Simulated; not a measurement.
## Electronic structure of CH₃GeNO in real space

Input

```
crystal:
  periodic: [false, false, false]
  atoms:
    - { symbol: "N", position_ang: [0.1271, -2.0856, 1.9521] }
    - { symbol: C, position_ang: [-0.0517, -1.174, 1.1866] }
    - { symbol: Ge, position_ang: [-0.288, 0.2536, -0.0587] }
    - { symbol: O, position_ang: [1.1781, 0.2459, -1.2111] }
    - { symbol: H, position_ang: [-1.5905, 0.0743, -0.8274] }
    - { symbol: H, position_ang: [-0.2648, 1.6157, 0.7193] }
    - { symbol: H, position_ang: [0.951, 1.0021, -1.8064] }
basis:
  gaussian: { orbitals: def2-SVP }
hamiltonian:
  xc: r2scan
relax:
  f_tol: 0.02
  max_steps: 50
output:
  orbitals: {}
```

Run with:

```sh
dft run input.yaml --threads 2 --pin off --max-ram 3072MiB --backend cpu --events-out ev --progress --plain --runs-dir out
```

The fields are those of the run's last geometry, not of the input's.

These are results of RKS r2SCAN/def2-SVP, not measurements.

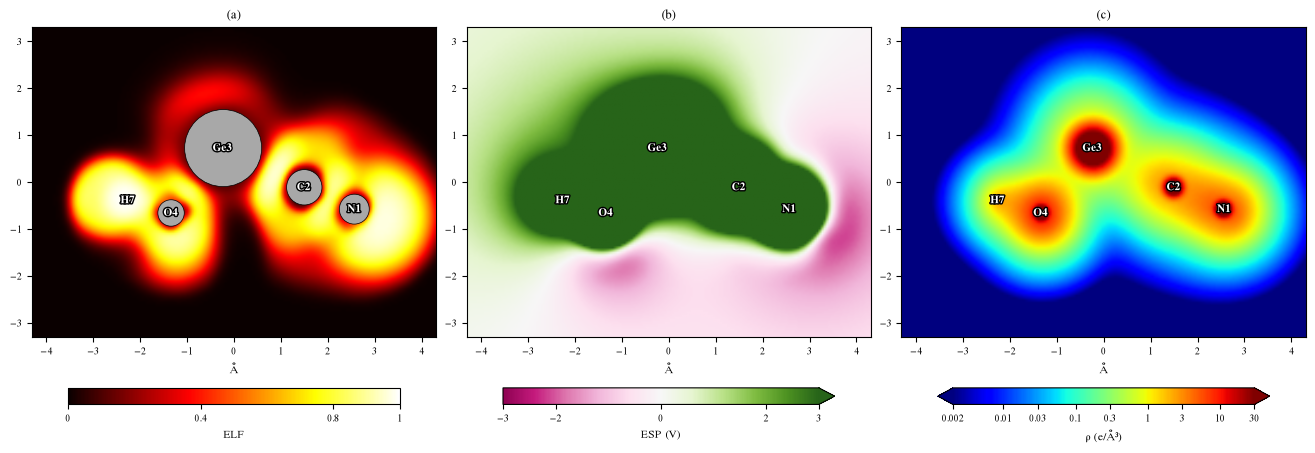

Figure 1. (a) ELF; (b) molecular electrostatic potential; (c) total electron density on the plane of atoms Ge3, O4 and H7. Grey discs cover the atomic cores in the ELF map.

Read the bonding off the picture.

- The plane passes through N, C, Ge, O and H nuclei.
- C–N (1.16 Å): the density is about 3.5 e/Å³ at the midpoint; the ELF peaks at about 0.85 between the atoms: a multiple bond.
- Ge–O (1.77 Å): ρ is about 0.96 e/Å³ halfway; the ELF peaks at about 0.85 in the valence shell of O, 0.6 Å from its nucleus, and is about 0.35 at the midpoint.
- C–Ge (1.92 Å): ρ at the midpoint is about 0.87 e/Å³; the ELF peaks at about 0.95 in the valence shell of C, 0.7 Å from its nucleus, and is about 0.65 at the midpoint.
- O–H (0.97 Å): ρ at the midpoint is about 3.6 e/Å³; the ELF climbs to about 1 towards the hydrogen, as it does in any bond to H; a covalent bond by its length.
- The ELF also peaks beside O4 and N1, away from the bonds: lone-pair regions.
- In this plane, outside the dense part of the molecule, the potential is most negative (−2.1 V) near N1.

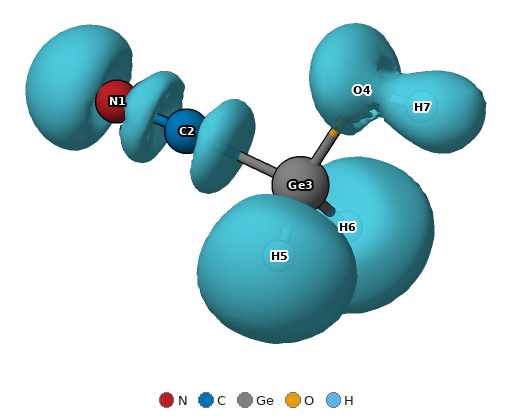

Figure 2. Isosurface of the ELF at 0.8 (cyan), seen at a tilt. Only the valence region is drawn (cores and ρ < 0.01 e/Å³ removed).

What do the ELF domains correspond to?

At this value the surface marks out one region between bonded C–N atoms (shared pairs), two regions around hydrogen nuclei, one lobe of the valence shell of C pointing towards Ge (polar bonds), one lobe on N, pointing away from the bonds (lone pairs) and one joined region spread over several atoms (H, O), in which their bonds and any lone pairs are merged.

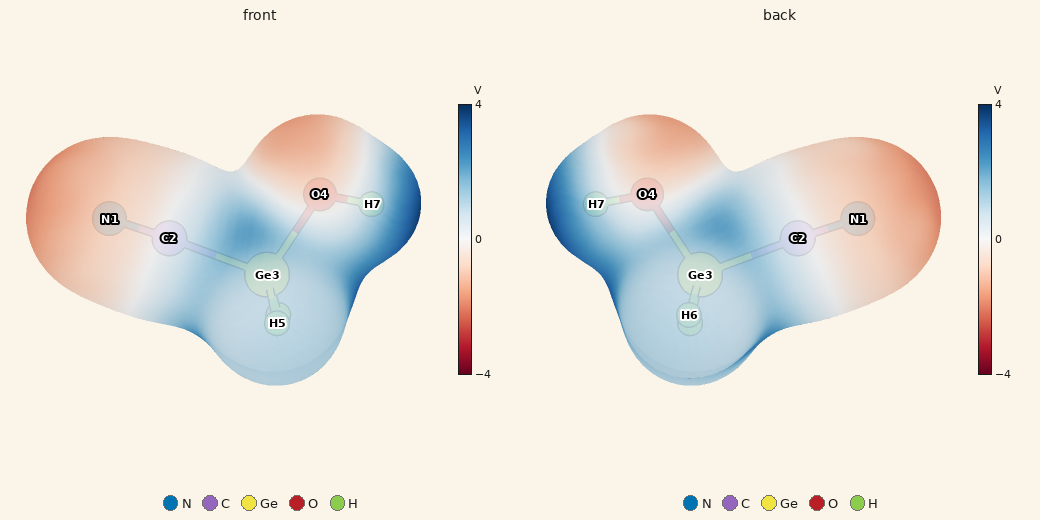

Figure 3. The electrostatic potential painted on the density surface at 0.004 e/bohr³, seen from the front and from behind; red is negative and blue positive.

Which sites attract a positive test charge, and which a negative one?

A positive charge is drawn to the negative regions and a negative charge to the positive ones. The most negative region (about −1.9 V) lies over N1, the most positive (about +3.7 V) over H7. N1 is a likely acceptor of a hydrogen bond.

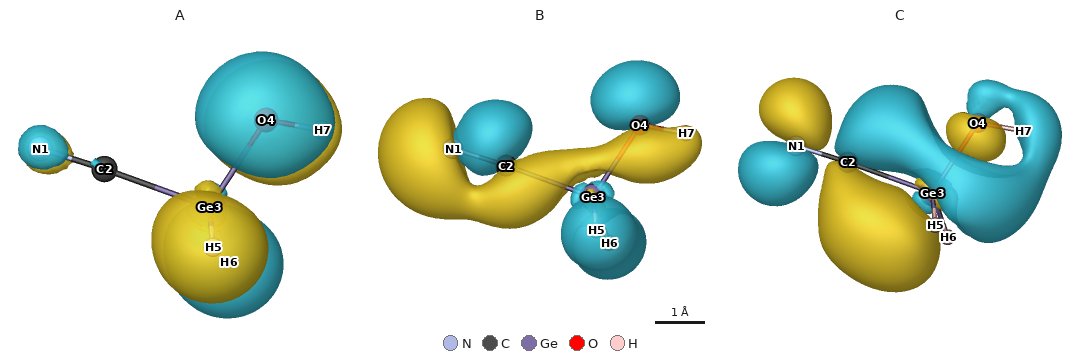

Figure 4. Three frontier orbitals at ±0.08 Å⁻³ᐟ² (yellow and cyan are the two phases), in no order.

Order the three orbitals by energy and name them.

B is the HOMO−1 (−8.69 eV). It lies mainly on N1 (about 45 %), O4 (about 20 %), C2 (about 15 %) and Ge3 (about 10 %). A is the HOMO (−7.78 eV). It lies mainly on O4 (about 65 %), Ge3 (about 15 %), H5 (about 10 %) and H6 (about 10 %). C is the LUMO (−1.55 eV). It lies mainly on Ge3 (about 35 %), N1 (about 25 %), C2 (about 20 %) and O4 (about 10 %).

What is the HOMO–LUMO gap?

6.23 eV between the orbital energies.

Run time: the r2SCAN/def2-SVP relaxation behind this (7 atoms in its input) took 10 s on 2 threads of Intel Xeon Platinum 8581C (Emerald Rapids), with a peak memory of 0.18 GiB. The host was shared, and the program was a development build.
